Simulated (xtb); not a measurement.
# GFN0-xTB run of C3H5FS (SMILES CS/C=C/F)

Aim: the energy change on altering one bond length of C3H5FS at GFN0-xTB, from 2 runs. 

The calculation is run with xtb 6.7.1.

9 further runs of the same task are left out: 9 set aside as unsound or not needed.

## (1) The molecule

The species is C3H5FS (10 atoms), meant as a singlet with charge 0. SMILES: `CS/C=C/F`. The coordinates come from a GFN2-xTB relaxation. This is one conformer, not always the lowest.

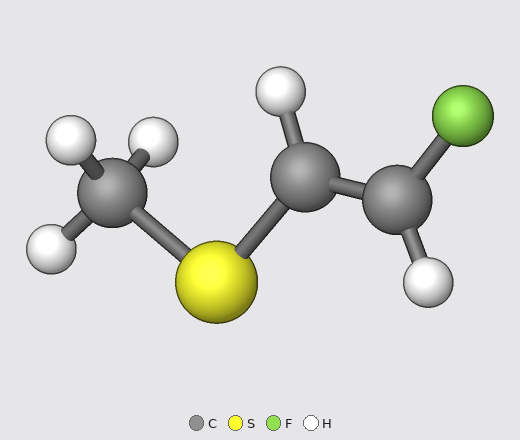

Viewed from a chosen angle; carbon grey, sulfur yellow, fluorine green, hydrogen white.

## (2) Energy and forces at GFN0-xTB

geom.xyz

```xyz
10
start
C     -1.39641000    -1.29275000     0.10146000
S      0.32029000    -1.06329000    -0.45606000
C      0.53885000     0.61153000    -0.00206000
C      1.66707000     1.27198000    -0.20803000
F      1.78500000     2.56206000     0.15896000
H     -1.45383000    -1.13828000     1.17457000
H     -1.66708000    -2.31551000    -0.14034000
H     -2.04591000    -0.60245000    -0.42801000
H     -0.31082000     1.08546000     0.46179000
H      2.56284000     0.88126000    -0.66226000
```

The run is started by

```bash
$ xtb geom.xyz --gfn0 --grad | tee geom.out
```

Output (excerpt; [...] marks lines left out):

```text
* xtb version 6.7.1
[...]
[WARNING] Please study the warnings concerning your input carefully
-1- prog_main_parseArguments: The use of '--gfn0' is discouraged, please use '--gfn 0' next time
########################################################################
[...]
          :  # basis functions                  36          :
[...]
          :  # electrons                        30          :
[...]
 Zeroth order Hamiltonian       ...        0 min,  0.000 sec ( 16.312%)
[...]
         ::                     SUMMARY                     ::
         :::::::::::::::::::::::::::::::::::::::::::::::::::::
         :: total energy             -16.198980690132 Eh    ::
         :: gradient norm              0.026360950387 Eh/a0 ::
         :: HOMO-LUMO gap              3.781657520583 eV    ::
         ::.................................................::
         :: H0 energy                -16.330803858524 Eh    ::
         :: repulsion energy           0.181688993416 Eh    ::
         :: electrostat energy        -0.034611060439 Eh    ::
         :: -> Gsolv                   0.000000000000 Eh    ::
         ::    -> Gsasa                0.000000000000 Eh    ::
         ::    -> Gshift               0.000000000000 Eh    ::
         :: dispersion energy         -0.002363065460 Eh    ::
         :: short-range corr.         -0.012891699124 Eh    ::
         :: add. restraining           0.000000000000 Eh    ::
         :: total charge              -0.000000000000 e     ::
         :::::::::::::::::::::::::::::::::::::::::::::::::::::
[...]
        15        2.0000           -0.3811256             -10.3710 (HOMO)
        16                         -0.2421522              -6.5893 (LUMO)
[...]
     #   Z          covCN         q      C6AA      α(0)
     1   6 C        3.744    -0.399    32.725     8.258
     2  16 S        2.001     0.063   136.002    19.662
     3   6 C        2.883    -0.215    35.548     9.744
     4   6 C        2.748     0.128    26.588     8.416
     5   9 F        0.787    -0.229    11.586     3.921
     6   1 H        0.925     0.144     1.431     1.871
     7   1 H        0.925     0.143     1.439     1.876
     8   1 H        0.925     0.144     1.432     1.871
     9   1 H        0.926     0.147     1.410     1.857
    10   1 H        0.926     0.073     2.052     2.240
[...]
     #   Z sym  total        # sym  WBO       # sym  WBO       # sym  WBO
 ---------------------------------------------------------------------------
     1   6 C    3.969 --     2 S    1.017     6 H    0.979     8 H    0.979
                             7 H    0.974
     2  16 S    2.290 --     3 C    1.094     1 C    1.017     4 C    0.125
     3   6 C    3.971 --     4 C    1.816     2 S    1.094     9 H    0.963
     4   6 C    3.862 --     3 C    1.816    10 H    0.964     5 F    0.949
                             2 S    0.125
     5   9 F    1.098 --     4 C    0.949
     6   1 H    0.985 --     1 C    0.979
     7   1 H    0.979 --     1 C    0.974
     8   1 H    0.984 --     1 C    0.979
     9   1 H    0.979 --     3 C    0.963
    10   1 H    1.004 --     4 C    0.964
 ---------------------------------------------------------------------------
[...]
          | TOTAL ENERGY              -16.198980690132 Eh   |
          | GRADIENT NORM               0.026360950387 Eh/α |
          | HOMO-LUMO GAP               3.781657520583 eV   |
           -------------------------------------------------
[...]
```

Standard error:

```text
normal termination of xtb
```

Run time: 0.021 s. Hardware: 1 thread of AMD EPYC 9R45 (Zen 5), shared host.

## (3) The distorted shape, same level

input.xyz

```xyz
10

C     -1.17988600    -0.47458900     0.29488900
S      0.53681400    -0.24512900    -0.26263100
C      0.75537400     1.42969100     0.19136900
C      1.88359400     2.09014100    -0.01460100
F      2.00152400     3.38022100     0.35238900
H     -1.23730600    -0.32011900     1.36799900
H     -1.66708000    -2.31551000    -0.14034000
H     -1.82938600     0.21571100    -0.23458100
H     -0.09429600     1.90362100     0.65521900
H      2.77936400     1.69942100    -0.46883100
```

The run is started by

```bash
$ xtb input.xyz --grad --gfn 0 > run.log 2> xtb.err
```

Output (excerpt; [...] marks lines left out):

```text
* xtb version 6.7.1
[...]
          :  # basis functions                  36          :
[...]
          :  # electrons                        30          :
[...]
 Zeroth order Hamiltonian       ...        0 min,  0.000 sec ( 15.643%)
[...]
         ::                     SUMMARY                     ::
         :::::::::::::::::::::::::::::::::::::::::::::::::::::
         :: total energy             -16.087125402437 Eh    ::
         :: gradient norm              0.073915665322 Eh/a0 ::
         :: HOMO-LUMO gap              1.078789303322 eV    ::
         ::.................................................::
         :: H0 energy                -16.197390456391 Eh    ::
         :: repulsion energy           0.162025225959 Eh    ::
         :: electrostat energy        -0.036326807808 Eh    ::
         :: -> Gsolv                   0.000000000000 Eh    ::
         ::    -> Gsasa                0.000000000000 Eh    ::
         ::    -> Gshift               0.000000000000 Eh    ::
         :: dispersion energy         -0.002541665072 Eh    ::
         :: short-range corr.         -0.012891699124 Eh    ::
         :: add. restraining           0.000000000000 Eh    ::
         :: total charge              -0.000000000000 e     ::
         :::::::::::::::::::::::::::::::::::::::::::::::::::::
[...]
        15        2.0000           -0.3810652             -10.3693 (HOMO)
        16                         -0.3414205              -9.2905 (LUMO)
[...]
     #   Z          covCN         q      C6AA      α(0)
     1   6 C        2.819    -0.383    41.278    10.494
     2  16 S        2.001     0.089   134.976    19.588
     3   6 C        2.883    -0.222    35.761     9.773
     4   6 C        2.748     0.134    26.454     8.395
     5   9 F        0.787    -0.227    11.569     3.918
     6   1 H        0.925     0.167     1.284     1.772
     7   1 H        0.000     0.050     5.778     4.395
     8   1 H        0.925     0.167     1.284     1.772
     9   1 H        0.926     0.150     1.394     1.846
    10   1 H        0.926     0.075     2.033     2.230
[...]
          | TOTAL ENERGY              -16.087125402437 Eh   |
          | GRADIENT NORM               0.073915665322 Eh/α |
          | HOMO-LUMO GAP               1.078789303322 eV   |
           -------------------------------------------------
[...]
```

Standard error:

```text
normal termination of xtb
```

Wall time 0.025 s (1 thread of AMD EPYC 9R45 (Zen 5), shared host).

## (4) Results

Level: GFN0-xTB.

| quantity | value |
| --- | --- |
| first shape: total energy | -16.19898 Eh |
| first shape: dipole moment | 2.45 D |
| first shape: HOMO energy | -10.37 eV |
| first shape: LUMO energy | -6.59 eV |
| first shape: HOMO–LUMO gap | 3.78 eV |
| first shape: dispersion energy | -6.20 kJ/mol |
| first shape: largest force on an atom | 0.864 eV/Å |
| first shape: mean polarisability (D4 model) | 59.7 bohr³ |
| distorted shape: total energy | -16.08713 Eh |
| distorted shape: dipole moment | 2.29 D |
| distorted shape: HOMO energy | -10.37 eV |
| distorted shape: LUMO energy | -9.29 eV |
| distorted shape: HOMO–LUMO gap | 1.08 eV |
| distorted shape: dispersion energy | -6.67 kJ/mol |
| distorted shape: largest force on an atom | 3.137 eV/Å |
| distorted shape: mean polarisability (D4 model) | 64.2 bohr³ |
| energy change with the C1–H7 bond stretched from 1.085 to 1.953 Å | 3.044 eV |

With the C1–H7 bond stretched from 1.085 to 1.953 Å the energy rises by 3.04 eV (70 kcal/mol). The first shape isn't relaxed at this level, so the change isn't measured from a minimum. The largest force (first shape) is 0.86 eV/Å: the shape isn't a stationary point for this species at this level.
